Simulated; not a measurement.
Run report: GeH$_{3}$ClO$_{2}$, geometry relaxation (part 2 of 2)

GeH$_{3}$ClO$_{2}$; RHF/def2-SVP. The input holds or restrains some coordinates. It belongs to a series of runs on one base structure; here: pulled along the bonds that form and break, towards end A.

Geometry of the input (Å):
```
Ge 0.0000  0.0000  0.0000
H  0.9237  0.0000  1.4863
O  1.9022  0.0000  0.5126
H  2.2186  -0.9521  0.3959
Cl -1.0456  1.8115  -0.7393
O  -0.8337  -1.4443  -0.5894
H  -1.2883  -1.9100  0.1830
```

**Trajectory as extended XYZ, continued**
```
7
Properties=species:S:1:pos:R:3:forces:R:3 step=4 energy=-73086.42930
Ge    0.1443   -0.0133    0.1996    0.7941   0.1913   0.6033
H     0.4141    0.0319    1.7141   -1.6673  -0.0260   0.1725
O     1.9070   -0.0424    0.0179   -0.2000  -0.9924  -1.1161
H     2.2034   -0.8988    0.3444    0.0666   0.8656  -0.3878
Cl   -0.8478    1.6991   -0.6727    0.5355  -0.3735   0.2790
O    -0.7040   -1.3985   -0.4927    0.2766   0.2071   0.8733
H    -1.2400   -1.8730    0.1384    0.1944   0.1279  -0.4243
7
Properties=species:S:1:pos:R:3:forces:R:3 step=5 energy=-73086.60367
Ge    0.1195   -0.0285    0.2042    0.9994   0.0976   0.8322
H     0.3475   -0.0006    1.7033   -1.5214   0.0303   0.5569
O     1.8529   -0.0278   -0.0075   -0.1593   0.6770  -1.6889
H     2.2060   -0.8336    0.2936    0.6901  -0.8470   0.2576
Cl   -0.7331    1.7209   -0.6562   -0.0002  -0.0492  -0.0126
O    -0.6508   -1.4583   -0.4359    0.2834   0.3326  -0.0356
H    -1.2651   -1.8669    0.1475   -0.2921  -0.2414   0.0904
7
Properties=species:S:1:pos:R:3:forces:R:3 step=6 energy=-73086.63756
Ge    0.1170   -0.0313    0.2150    1.0115   0.0846   0.8471
H     0.3436    0.0047    1.7115   -1.5095   0.0281   0.6023
O     1.8441   -0.0200   -0.0078    0.4808  -0.3073  -1.3124
H     2.2345   -0.8339    0.2819    0.1518   0.1587  -0.1163
Cl   -0.7286    1.7097   -0.6582   -0.0690   0.0492  -0.0401
O    -0.6426   -1.4608   -0.4274   -0.0814   0.0123   0.1929
H    -1.2911   -1.8634    0.1342    0.0157  -0.0256  -0.1735
7
Properties=species:S:1:pos:R:3:forces:R:3 step=7 energy=-73086.64424
Ge    0.1194   -0.0331    0.2270    1.0539  -0.2281   1.0574
H     0.3508    0.0146    1.7241   -1.5195   0.1026   0.5654
O     1.8478   -0.0219    0.0060    0.3636   0.0149  -1.4687
H     2.2942   -0.8146    0.2572    0.0685  -0.0848  -0.0318
Cl   -0.7396    1.6930   -0.6631   -0.0527   0.0304  -0.0532
O    -0.6312   -1.4850   -0.3794    0.5123   0.3031  -0.3060
H    -1.3645   -1.8480    0.0773   -0.4260  -0.1381   0.2370
7
Properties=species:S:1:pos:R:3:forces:R:3 step=8 energy=-73086.65985
Ge    0.1149   -0.0429    0.2570    1.1411  -0.0675   0.9939
H     0.3377    0.0838    1.7506   -1.5440  -0.0164   0.5319
O     1.8436   -0.0298    0.0454    0.3139   0.1643  -1.4043
H     2.3104   -0.8336    0.1864    0.1285  -0.2873  -0.0497
Cl   -0.7377    1.6751   -0.6546   -0.1063   0.0833  -0.1148
O    -0.6093   -1.4967   -0.3712    0.2098   0.1089  -0.0003
H    -1.3828   -1.8508    0.0355   -0.1430   0.0147   0.0432
7
Properties=species:S:1:pos:R:3:forces:R:3 step=9 energy=-73086.68811
Ge    0.1338   -0.0639    0.2968    0.7165   0.6284   0.7510
H     0.3171    0.0959    1.7933   -1.5371   0.0079   0.4191
O     1.8628   -0.0208    0.1253    0.1428   0.3476  -1.2037
H     2.3146   -0.8359    0.0718    0.4403  -0.6358  -0.2133
Cl   -0.7571    1.6380   -0.6902    0.1347  -0.3263   0.1902
O    -0.5769   -1.5169   -0.3401    0.1823  -0.0211   0.0927
H    -1.4175   -1.7914   -0.0079   -0.0795  -0.0006  -0.0360
7
Properties=species:S:1:pos:R:3:forces:R:3 step=10 energy=-73086.76835
Ge    0.1326   -0.0388    0.3553    1.2875  -0.3046   1.1231
H     0.2944    0.2188    1.8368   -1.4103   0.1131   0.3747
O     1.8722   -0.0886    0.2318    0.8729  -1.0130  -1.3522
H     2.3390   -0.8610   -0.1052   -0.6248   0.8940   0.1082
Cl   -0.8037    1.5621   -0.6760   -0.1385   0.2359  -0.2786
O    -0.5081   -1.5555   -0.2061   -0.7308  -0.1653   0.0760
H    -1.4495   -1.7319   -0.1875    0.7440   0.2400  -0.0511
7
Properties=species:S:1:pos:R:3:forces:R:3 step=11 energy=-73086.88298
Ge    0.1433   -0.0844    0.4114    0.8714   0.2906   0.8182
H     0.2680    0.2192    1.8894   -1.3429   0.1051   0.2354
O     1.8775   -0.1349    0.3276    0.6456  -0.7099  -1.2269
H     2.3260   -0.7352   -0.2602   -0.1940   0.3845   0.0857
Cl   -0.7367    1.5033   -0.7448   -0.0049  -0.0765   0.0280
O    -0.5285   -1.5848   -0.1516   -0.3521  -0.0768   0.0941
H    -1.4728   -1.6781   -0.2227    0.3769   0.0831  -0.0343
7
Properties=species:S:1:pos:R:3:forces:R:3 step=12 energy=-73086.93221
Ge    0.1395   -0.1160    0.4628    1.0395   0.1858   0.9078
H     0.2877    0.2667    1.9227   -1.2858   0.0691   0.1542
O     1.8755   -0.2483    0.3911    0.4175  -0.3809  -1.3464
H     2.3180   -0.5781   -0.3837   -0.1540   0.1242   0.2505
Cl   -0.6901    1.4430   -0.7739    0.0069  -0.1405   0.0113
O    -0.5905   -1.6244    0.0002   -0.1950   0.0696  -0.0263
H    -1.4631   -1.6377   -0.3700    0.1710   0.0729   0.0490
7
Properties=species:S:1:pos:R:3:forces:R:3 step=13 energy=-73086.94764
Ge    0.1360   -0.1289    0.5040    0.9599   0.2409   0.7527
H     0.3185    0.2579    1.9570   -1.2863   0.1118   0.1773
O     1.8673   -0.2601    0.3853    0.3379  -0.3065  -1.0916
H     2.2829   -0.5243   -0.4225    0.0280  -0.0105   0.0251
Cl   -0.6612    1.3914   -0.8056   -0.0191  -0.1181   0.0983
O    -0.6595   -1.6196    0.1018    0.1438   0.0176   0.1785
H    -1.4070   -1.6113   -0.4708   -0.1642   0.0648  -0.1402
7
Properties=species:S:1:pos:R:3:forces:R:3 step=14 energy=-73086.94289 accepted=F
Ge    0.1564   -0.1351    0.4887    0.7385   0.1802   1.1250
H     0.3227    0.2596    1.9425   -1.2163   0.1176   0.1406
O     1.8904   -0.2752    0.3959    0.3007  -0.2994  -1.3178
H     2.3238   -0.5170   -0.4117   -0.0119  -0.0019   0.1189
Cl   -0.7142    1.3554   -0.7963    0.0875   0.0277  -0.0487
O    -0.6927   -1.6067    0.1266   -0.1499  -0.0543  -0.2204
H    -1.4097   -1.5758   -0.4968    0.2514   0.0301   0.2024
7
Properties=species:S:1:pos:R:3:forces:R:3 step=15 energy=-73086.94956
Ge    0.1396   -0.1313    0.5020    0.9758   0.2339   0.8852
H     0.3245    0.2595    1.9542   -1.2680   0.1117   0.1645
O     1.8726   -0.2563    0.3824    0.3013  -0.3129  -1.0883
H     2.2973   -0.5350   -0.4153    0.0119  -0.0058   0.0025
Cl   -0.6872    1.3733   -0.8003   -0.0054  -0.0472   0.0346
O    -0.6737   -1.6165    0.1176   -0.0152   0.0047   0.0083
H    -1.3963   -1.5886   -0.4914   -0.0004   0.0157  -0.0068
```

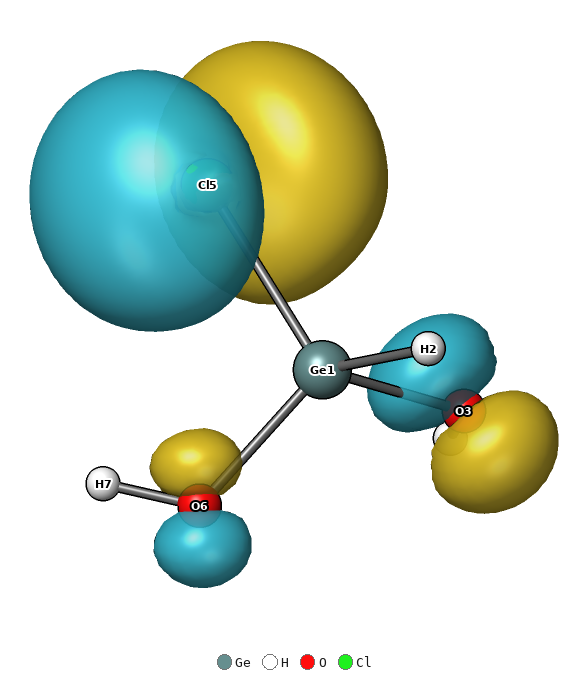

*The HOMO−1 at ±0.1 Å⁻³ᐟ² (yellow and cyan are the two phases), seen at a tilt.*

Its energy is −12.78 eV.

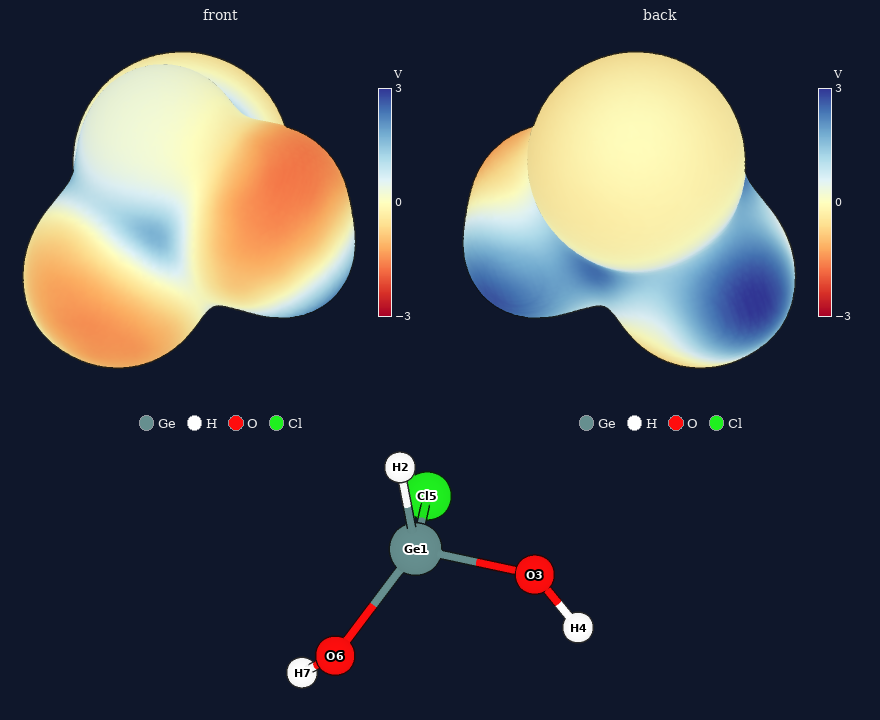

*The electrostatic potential painted on the density surface at 0.002 e/bohr³, seen at a tilt and from behind; the colour scale runs from red (negative) to blue (positive). The bare structure is drawn below in the same view.*

**Results in brief**

```json
{"quantity": "outcome", "value": "converged under the restraints of the input"}
{"quantity": "total energy", "value": "−73086.9496 eV"}
{"quantity": "mean-field energy", "value": "−73086.9496 eV"}
{"quantity": "largest force (length of the vector) at the end, held atoms and coordinates included", "value": "1.338 eV/Å"}
{"quantity": "hardware", "value": "1 thread of Arm Neoverse V2, 24 GiB of memory available, shared host"}
{"quantity": "wall time", "value": "36 s"}
{"quantity": "peak memory", "value": "0.19 GiB"}
```
